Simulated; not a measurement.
Nudged elastic band of C3H9ClGe

C3H9ClGe, computed with RKS PBE/def2-SVP.

It belongs to a series of runs on one base structure; here: band between the two ends. Figures and captions count atoms from 1; the log counts them from 0 in places.

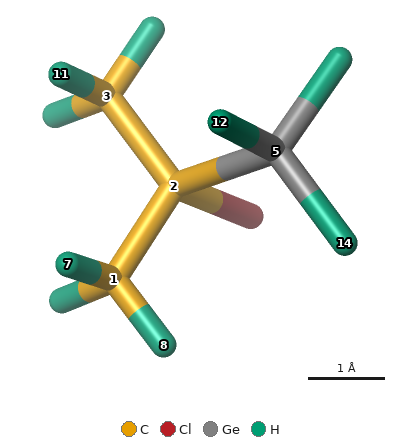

The starting structure (stick view, seen at a tilt; atoms are numbered from 1 in the order of the input). Sticks mark near contacts. Bond lengths as drawn: C–C 1.53 Å, C–Cl 1.85 Å, C–Ge 2.00 Å, C–H 1.11 Å and Ge–H 1.55 to 1.56 Å.

Input file
```yaml
crystal:
  periodic: [false, false, false]
  atoms:
    - { symbol: C, position_ang: [-1.470719, 0.321892, 0.370971] }
    - { symbol: C, position_ang: [-0.04179, 0.362498, -0.163377] }
    - { symbol: C, position_ang: [0.964735, 0.828058, 0.885049] }
    - { symbol: Cl, position_ang: [0.004853, 1.56169, -1.568651] }
    - { symbol: Ge, position_ang: [0.494474, -1.384551, -0.982866] }
    - { symbol: H, position_ang: [-1.771583, 1.319546, 0.755317] }
    - { symbol: H, position_ang: [-1.543984, -0.404668, 1.208117] }
    - { symbol: H, position_ang: [-2.194917, 0.023483, -0.412125] }
    - { symbol: H, position_ang: [0.688001, 1.831135, 1.273493] }
    - { symbol: H, position_ang: [1.990362, 0.891306, 0.47177] }
    - { symbol: H, position_ang: [0.97735, 0.119999, 1.740931] }
    - { symbol: H, position_ang: [0.506545, -2.485601, 0.119138] }
    - { symbol: H, position_ang: [1.91313, -1.247516, -1.588698] }
    - { symbol: H, position_ang: [-0.529458, -1.76647, -2.080269] }
basis:
  gaussian: { orbitals: def2-SVP }
hamiltonian:
  xc: pbe
neb:
  order_check: false
  images: 5
  f_tol: 0.05
  max_iterations: 60
  initial_path: idpp
  final_atoms:
    - { symbol: C, position_ang: [-1.47642935, 0.30650003, 0.36069948] }
    - { symbol: C, position_ang: [-0.05383918, 0.34807768, -0.18970085] }
    - { symbol: C, position_ang: [0.94610421, 0.91912778, 0.8115468] }
    - { symbol: Cl, position_ang: [-0.0530178, 1.44092611, -1.68009067] }
    - { symbol: Ge, position_ang: [0.52725198, -1.43884931, -0.8830674] }
    - { symbol: H, position_ang: [-1.52021372, -0.35733735, 1.25032742] }
    - { symbol: H, position_ang: [-2.19777029, -0.07081354, -0.39027098] }
    - { symbol: H, position_ang: [-1.8040166, 1.32093075, 0.67264056] }
    - { symbol: H, position_ang: [0.64168836, 1.93906576, 1.12897347] }
    - { symbol: H, position_ang: [1.96580166, 0.98330118, 0.38408647] }
    - { symbol: H, position_ang: [0.98713364, 0.27567594, 1.71616619] }
    - { symbol: H, position_ang: [0.56737447, -2.45772243, 0.2949493] }
    - { symbol: H, position_ang: [1.94272454, -1.31144488, -1.49903463] }
    - { symbol: H, position_ang: [-0.48579292, -1.92663673, -1.94842518] }
```

Hardware: 2 threads of AMD EPYC (Zen 4), 16 GiB of memory available, shared host.

Run as:
```bash
dft run input.yaml --threads 2 --pin off --max-ram 3072MiB --backend cpu --events-out ev --progress --plain --runs-dir out
```

Log
```
Engine: dft, x86_64-unknown-linux-gnu
Functional definition: PBE
  parameter kappa = 0.804
  parameter beta = 0.06672455060314922
  exchange = pbe_x(kappa = kappa, mu = beta*pi^2/3)
  correlation = pbe_c(beta = beta)
1542 factors; their error is unknown
mean field evaluation 1: about -72255.8984 eV, gradient 6.7e1 eV
mean field evaluation 2: about -72233.1440 eV, gradient 1.1e2 eV
mean field evaluation 4: about -72266.7256 eV, gradient 8.9e0 eV
mean field evaluation 8: about -72266.9078 eV, gradient 3.1e-1 eV
mean field evaluation 16: about -72266.8274 eV, gradient 5.5e-4 eV
mean field -72266.82735483 eV, -2655.7569210751 hartree, gradient 3.6e-5 eV, S^2 0.000000; 0 other end points of the search recorded, 0 dependent functions left out
the calculation of the forces begins
reference -72266.82739335 eV, -2655.7569224906 hartree; 38, 38 occupied and 99, 99 virtual orbitals, 1542 factors
1542 factors; their error is unknown
mean field evaluation 32: about -72266.8274 eV, gradient 4.2e-3 eV
mean field -72266.82738331 eV, -2655.7569221218 hartree, gradient 3.8e-5 eV, S^2 0.000000; 0 other end points of the search recorded, 0 dependent functions left out
[... from here on the field's lines of each further geometry are left out, up to the last ...]
NEB iter   1: max|band force component| = 1.113e0 eV/Å  barrier→ = 0.2350 eV  barrier← = 0.2350 eV  Δτ_max = 0.0909 Å  (201 SCF iters)
NEB iter   2: max|band force component| = 5.774e-1 eV/Å  barrier→ = 0.1890 eV  barrier← = 0.1890 eV  Δτ_max = 0.0283 Å  (148 SCF iters)
NEB iter   3: max|band force component| = 1.061e-1 eV/Å  barrier→ = 0.1837 eV  barrier← = 0.1837 eV  CI = image 3  Δτ_max = 0.0130 Å  (150 SCF iters)
the calculation of the forces begins
reference -72266.78361496 eV, -2655.7553136645 hartree; 38, 38 occupied and 99, 99 virtual orbitals, 1542 factors
1542 factors; their error is unknown
mean field evaluation 320: about -72266.7271 eV, gradient 2.4e-1 eV
mean field -72266.64534588 eV, -2655.7502323695 hartree, gradient 2.4e-5 eV, S^2 0.000000; 1 other end points of the search recorded, 0 dependent functions left out
the calculation of the forces begins
reference -72266.64538455 eV, -2655.7502337906 hartree; 38, 38 occupied and 99, 99 virtual orbitals, 1542 factors
NEB iter   4: max|band force component| = 4.352e-2 eV/Å  barrier→ = 0.1820 eV  barrier← = 0.1820 eV  CI = image 3  Δτ_max = 0.0000 Å  (302 SCF iters)
```

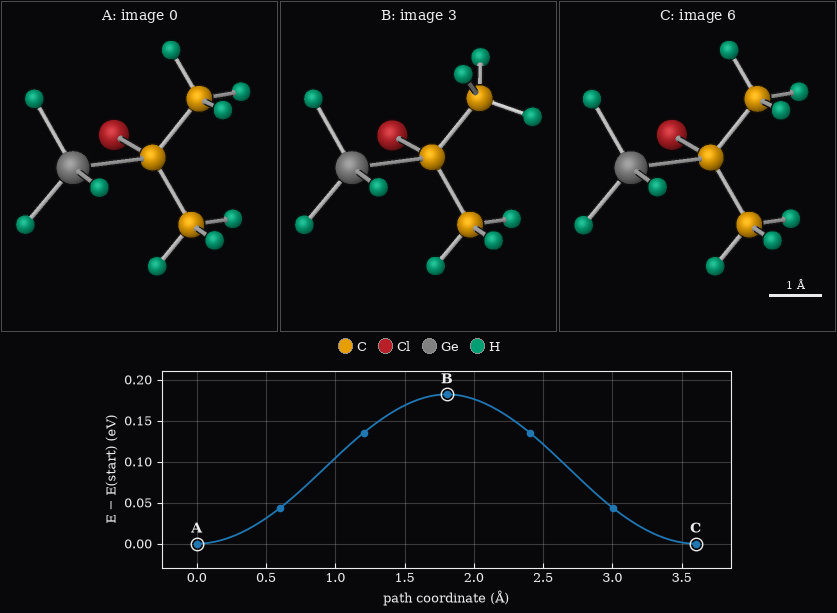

Images of the last band (counted from 0; ball-and-stick, seen at a tilt) above the energy along the path; the line is a cubic interpolation that uses the forces. The highest image is number 3, 0.182 eV above the start and 0.182 eV above the end (the climbing image); start and end have the same energy. The path is 3.60 Å long. The band converged in 4 iterations.

```
Total energy: -72266.64538455 eV, -2655.7502337906 hartree
Atom 0 at    -1.505495     0.282538     0.325688 Å, force     0.001115     0.002008    -0.015104 eV/Å
Atom 1 at    -0.063733     0.320549    -0.228912 Å, force     0.000910     0.030495    -0.043520 eV/Å
Atom 2 at     0.909344     1.043237     0.700462 Å, force    -0.012655    -0.014595     0.002217 eV/Å
Atom 3 at    -0.053848     1.230426    -1.847725 Å, force    -0.004871    -0.023639     0.040340 eV/Å
Atom 4 at     0.599988    -1.504768    -0.711228 Å, force     0.014508     0.000126    -0.000208 eV/Å
Atom 5 at    -1.553024     0.761136     1.324848 Å, force    -0.009644    -0.006915     0.009024 eV/Å
Atom 6 at    -1.899404    -0.749592     0.428747 Å, force     0.002629     0.005307     0.011495 eV/Å
Atom 7 at    -2.198095     0.829298    -0.341092 Å, force     0.003795     0.003139     0.000322 eV/Å
Atom 8 at     0.568797     2.083157     0.890991 Å, force     0.000420     0.000695    -0.005944 eV/Å
Atom 9 at     1.931179     1.086992     0.275568 Å, force     0.002747     0.003205     0.002102 eV/Å
Atom 10 at     0.959039     0.515507     1.676860 Å, force     0.005886    -0.001165    -0.000874 eV/Å
Atom 11 at     0.661835    -2.376186     0.579412 Å, force    -0.004223     0.002326     0.002649 eV/Å
Atom 12 at     2.016075    -1.398166    -1.330169 Å, force     0.003967    -0.003988    -0.001275 eV/Å
Atom 13 at    -0.385658    -2.153326    -1.714651 Å, force    -0.004586     0.003002    -0.001223 eV/Å
Dipole moment:    -0.059978    -0.053323     0.350321 e Å
this run last wrote the band of iteration 4 to [file]
```

The last band as extended XYZ (Å, eV, eV/Å)
```
14
Properties=species:S:1:pos:R:3:forces:R:3 image=0 energy=-72266.82736
C    -1.4707    0.3219    0.3710    0.0001   0.0069   0.0025
C    -0.0418    0.3625   -0.1634    0.0015  -0.0122  -0.0012
C     0.9647    0.8281    0.8850   -0.0042   0.0043   0.0001
Cl    0.0049    1.5617   -1.5687   -0.0001   0.0011   0.0014
Ge    0.4945   -1.3846   -0.9829   -0.0018   0.0101   0.0017
H    -1.7716    1.3195    0.7553   -0.0029   0.0011   0.0010
H    -1.5440   -0.4047    1.2081    0.0037  -0.0014  -0.0013
H    -2.1949    0.0235   -0.4121    0.0008   0.0009   0.0007
H     0.6880    1.8311    1.2735    0.0009   0.0008   0.0003
H     1.9904    0.8913    0.4718    0.0002   0.0019   0.0000
H     0.9774    0.1200    1.7409   -0.0010  -0.0014  -0.0017
H     0.5065   -2.4856    0.1191    0.0000  -0.0044  -0.0007
H     1.9131   -1.2475   -1.5887    0.0035  -0.0040  -0.0001
H    -0.5295   -1.7665   -2.0803   -0.0007  -0.0039  -0.0027
14
Properties=species:S:1:pos:R:3:forces:R:3 image=1 energy=-72266.78378
C    -1.4828    0.3107    0.3519    0.0133  -0.0030  -0.0020
C    -0.0526    0.3567   -0.1916    0.0020   0.0173  -0.0223
C     0.9482    0.8965    0.8268   -0.0065  -0.0124   0.0084
Cl   -0.0184    1.4904   -1.6537   -0.0003  -0.0050   0.0302
Ge    0.5261   -1.4250   -0.8989    0.0005   0.0034  -0.0075
H    -1.6942    1.1951    0.9891   -0.0285   0.0468  -0.0528
H    -1.6387   -0.5978    0.9716    0.0294   0.0320   0.0672
H    -2.2237    0.2924   -0.4693   -0.0010  -0.0674  -0.0137
H     0.6636    1.9251    1.1347    0.0067  -0.0071   0.0121
H     1.9763    0.9336    0.4160    0.0019  -0.0051   0.0090
H     0.9564    0.2557    1.7339   -0.0029  -0.0142   0.0020
H     0.5693   -2.4326    0.2896   -0.0030  -0.0006  -0.0097
H     1.9421   -1.2992   -1.5138   -0.0047   0.0044  -0.0111
H    -0.4846   -1.9306   -1.9576   -0.0068   0.0108  -0.0099
14
Properties=species:S:1:pos:R:3:forces:R:3 image=2 energy=-72266.69227
C    -1.4960    0.2964    0.3395    0.0061  -0.0042  -0.0067
C    -0.0591    0.3410   -0.2133    0.0037   0.0310  -0.0402
C     0.9310    0.9697    0.7646   -0.0098  -0.0184   0.0105
Cl   -0.0329    1.3756   -1.7523   -0.0020  -0.0086   0.0470
Ge    0.5631   -1.4661   -0.8083    0.0056   0.0038  -0.0094
H    -1.6189    1.0031    1.1858   -0.0277   0.0600  -0.0357
H    -1.7668   -0.7154    0.7074    0.0355   0.0135   0.0780
H    -2.2299    0.5692   -0.4407   -0.0070  -0.0634  -0.0336
H     0.6200    2.0076    1.0097    0.0093  -0.0064   0.0076
H     1.9568    1.0070    0.3484    0.0041  -0.0065   0.0103
H     0.9568    0.3874    1.7102   -0.0011  -0.0152   0.0027
H     0.6184   -2.3987    0.4396   -0.0055   0.0033  -0.0073
H     1.9791   -1.3517   -1.4259   -0.0029   0.0024  -0.0123
H    -0.4348   -2.0543   -1.8359   -0.0083   0.0087  -0.0110
14
Properties=species:S:1:pos:R:3:forces:R:3 image=3 energy=-72266.64535
C    -1.5055    0.2825    0.3257    0.0011   0.0020  -0.0151
C    -0.0637    0.3205   -0.2289    0.0009   0.0305  -0.0435
C     0.9093    1.0432    0.7005   -0.0127  -0.0146   0.0022
Cl   -0.0538    1.2304   -1.8477   -0.0049  -0.0236   0.0403
Ge    0.6000   -1.5048   -0.7112    0.0145   0.0001  -0.0002
H    -1.5530    0.7611    1.3248   -0.0096  -0.0069   0.0090
H    -1.8994   -0.7496    0.4287    0.0026   0.0053   0.0115
H    -2.1981    0.8293   -0.3411    0.0038   0.0031   0.0003
H     0.5688    2.0832    0.8910    0.0004   0.0007  -0.0059
H     1.9312    1.0870    0.2756    0.0027   0.0032   0.0021
H     0.9590    0.5155    1.6769    0.0059  -0.0012  -0.0009
H     0.6618   -2.3762    0.5794   -0.0042   0.0023   0.0026
H     2.0161   -1.3982   -1.3302    0.0040  -0.0040  -0.0013
H    -0.3857   -2.1533   -1.7147   -0.0046   0.0030  -0.0012
14
Properties=species:S:1:pos:R:3:forces:R:3 image=4 energy=-72266.69208
C    -1.5084    0.2724    0.3040   -0.0010   0.0058  -0.0043
C    -0.0689    0.2989   -0.2425   -0.0003   0.0219  -0.0356
C     0.8817    1.1105    0.6347   -0.0090  -0.0058  -0.0051
Cl   -0.0852    1.0801   -1.9254   -0.0090  -0.0337   0.0182
Ge    0.6343   -1.5391   -0.6090    0.0125  -0.0028   0.0112
H    -1.5087    0.4844    1.3924    0.0071  -0.0805   0.0289
H    -2.0154   -0.7009    0.1482   -0.0274   0.0143  -0.0631
H    -2.1271    1.0478   -0.1881    0.0228   0.0597   0.0452
H     0.5109    2.1485    0.7705   -0.0102   0.0053  -0.0158
H     1.8996    1.1613    0.2013   -0.0020   0.0114  -0.0075
H     0.9544    0.6392    1.6384    0.0086   0.0132  -0.0042
H     0.7041   -2.3491    0.7199    0.0003   0.0015   0.0127
H     2.0509   -1.4359   -1.2276    0.0068  -0.0069   0.0119
H    -0.3351   -2.2475   -1.5879    0.0007  -0.0034   0.0076
14
Properties=species:S:1:pos:R:3:forces:R:3 image=5 energy=-72266.78358
C    -1.5085    0.2622    0.2773    0.0076   0.0007  -0.0007
C    -0.0755    0.2796   -0.2600   -0.0003   0.0124  -0.0170
C     0.8510    1.1677    0.5664   -0.0049  -0.0019  -0.0049
Cl   -0.1188    0.9488   -1.9858   -0.0100  -0.0180   0.0017
Ge    0.6658   -1.5644   -0.5052    0.0031  -0.0042   0.0111
H    -1.4957    0.1841    1.3843    0.0016  -0.0803   0.0063
H    -2.1046   -0.5825   -0.1210   -0.0218   0.0317  -0.0603
H    -2.0338    1.2015    0.0086    0.0258   0.0415   0.0561
H     0.4508    2.2010    0.6407   -0.0094   0.0036  -0.0149
H     1.8667    1.2225    0.1285   -0.0036   0.0075  -0.0085
H     0.9387    0.7596    1.5961    0.0049   0.0137  -0.0037
H     0.7490   -2.2936    0.8687    0.0004   0.0035   0.0128
H     2.0830   -1.4659   -1.1230    0.0039  -0.0029   0.0129
H    -0.2810   -2.3498   -1.4468    0.0025  -0.0074   0.0091
14
Properties=species:S:1:pos:R:3:forces:R:3 image=6 energy=-72266.82738
C    -1.4967    0.2692    0.3020   -0.0024   0.0028   0.0010
C    -0.0692    0.3161   -0.2351    0.0029  -0.0054  -0.0062
C     0.8816    1.0691    0.6909   -0.0005   0.0036   0.0008
Cl   -0.1015    1.2005   -1.8576   -0.0002   0.0003   0.0010
Ge    0.6183   -1.5120   -0.6788   -0.0005   0.0011   0.0012
H    -1.5200   -0.2724    1.2716   -0.0012  -0.0007  -0.0004
H    -2.1840   -0.2435   -0.3990   -0.0012  -0.0003   0.0003
H    -1.8834    1.2963    0.4730   -0.0002  -0.0008   0.0007
H     0.5177    2.1037    0.8668    0.0000  -0.0007   0.0004
H     1.9035    1.1324    0.2687    0.0017   0.0001   0.0011
H     0.9416    0.5543    1.6735    0.0015   0.0008  -0.0002
H     0.6929   -2.3621    0.6247    0.0003  -0.0015   0.0002
H     2.0352   -1.3892   -1.2924   -0.0006   0.0002   0.0001
H    -0.3489   -2.1917   -1.6796    0.0003   0.0004  -0.0001
```

Key numbers

- outcome: converged
- highest image above the start: 0.182 eV
- highest image above the end: 0.182 eV
- wall time: 54 s (CPU time 1.7 min)
- peak memory: 0.22 GiB

Remarks

Whether the highest image is a saddle point, and of what order, was not checked.
